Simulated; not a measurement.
**CH₂AlFOS (SMILES F[C]1(S)[O][AlH]1): density, localisation and related maps**

The calculation's input:

```
crystal:
  periodic: [false, false, false]
  atoms:
    - {symbol: F, position_ang: [0.072190, -1.728796, 0.470477]}
    - {symbol: C, position_ang: [-0.118227, -0.396763, 0.235256]}
    - {symbol: S, position_ang: [-0.546241, 0.453219, 1.764536]}
    - {symbol: O, position_ang: [-1.125610, -0.190715, -0.736618]}
    - {symbol: Al, position_ang: [0.341468, 0.434466, -1.406001]}
    - {symbol: H, position_ang: [0.636377, 0.233589, 2.360338]}
    - {symbol: H, position_ang: [0.801244, 1.126999, -2.733689]}
basis:
  gaussian: {orbitals: def2-TZVPP}
hamiltonian: {xc: pbe0, dispersion: d4}
output: {orbitals: {seedname: orbitals}}
```

Command:

```sh
dft run in.yaml --threads 2 --pin off --events-out ev --progress --plain --max-ram 4352MiB
```

Geometry: PBE0-D4/def2-TZVP.

The calculation used RKS PBE0-D4/def2-TZVPP.

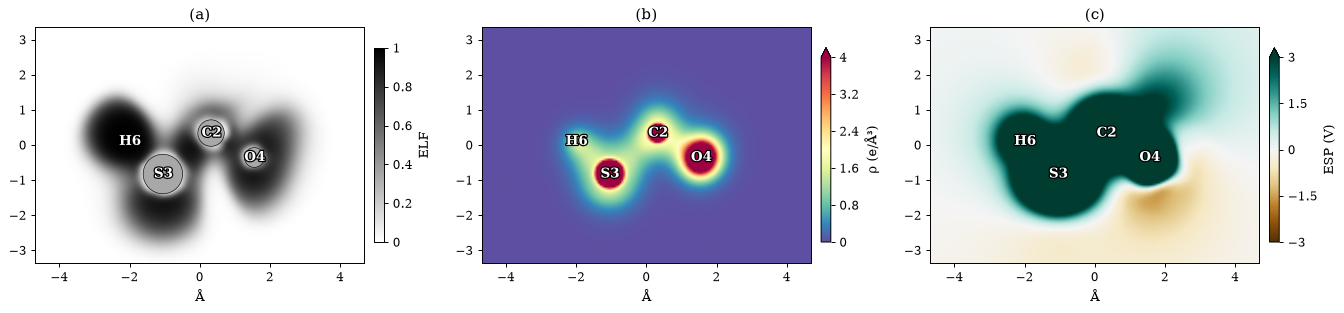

Figure 1. (a) electron localisation function; (b) electron density; (c) molecular electrostatic potential on the plane of atoms S3, C2 and O4. Grey discs cover the atomic cores in the ELF map.

> What do the fields say about this system?

Atoms in the plane: C, S, O and H. C–O (1.41 Å): the density is about 2.1 e/Å³ at the midpoint; the ELF peaks at about 0.85 between the atoms, as expected for a polar covalent bond. C–S (1.80 Å): ρ at the midpoint is about 1.3 e/Å³; the ELF peaks at about 0.95 between the atoms: a covalent bond. S–H (1.34 Å): the density is about 1.5 e/Å³ at the midpoint; the ELF climbs to about 1 towards the hydrogen, as it does in any bond to H. The ELF also peaks beside S3 and O4, away from the bonds: lone-pair regions. In this plane, outside the dense part of the molecule, the potential is most negative (−1.6 V) near O4.

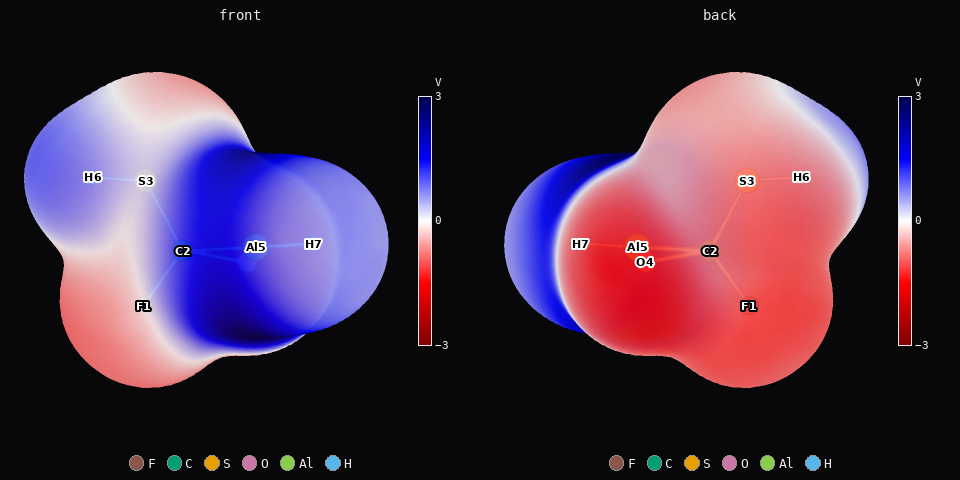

Figure 2. The molecular electrostatic potential painted on the density surface at 0.001 e/bohr³, seen from the front and from behind; the colour scale runs from red (negative) to blue (positive).

> Which sites attract a positive test charge, and which a negative one?

A positive charge is drawn to the negative regions and a negative charge to the positive ones. The most negative region (about −1.4 V, or −32 kcal/mol for a unit charge) lies over O4, the most positive (about +2.9 V, or +67 kcal/mol for a unit charge) over Al5. O4 is a likely acceptor of a hydrogen bond.

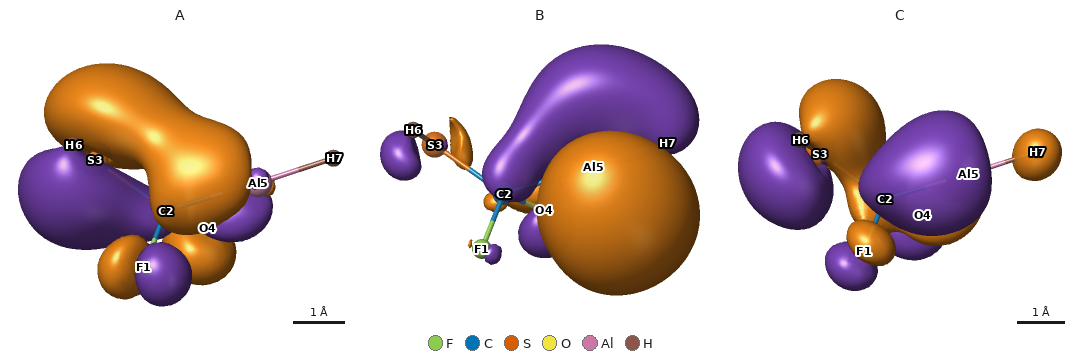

Figure 3. Three frontier orbitals at ±0.08 Å⁻³ᐟ² (orange and purple are the two phases), in no order.

> Which picture is the HOMO−1, the HOMO and the LUMO?

A is the HOMO−1 (−7.69 eV). It lies mainly on S3 (about 60 %), O4 (about 10 %), C2 (about 10 %), F1 (about 10 %) and Al5 (about 5 %). C is the HOMO (−6.42 eV). It lies mainly on S3 (about 35 %), C2 (about 20 %), Al5 (about 20 %) and O4 (about 15 %). B is the LUMO (−1.60 eV). By Hirshfeld shares it lies mainly on Al5 (about 75 %) and H7 (about 10 %).

> What is the HOMO–LUMO gap?

4.82 eV between the orbital energies.

The PBE0-D4/def2-TZVPP single point behind this (7 atoms in its input) took 4.2 s of wall time on 2 threads of Arm Neoverse V1. The host was shared, so the time is rough. The program was a development build.
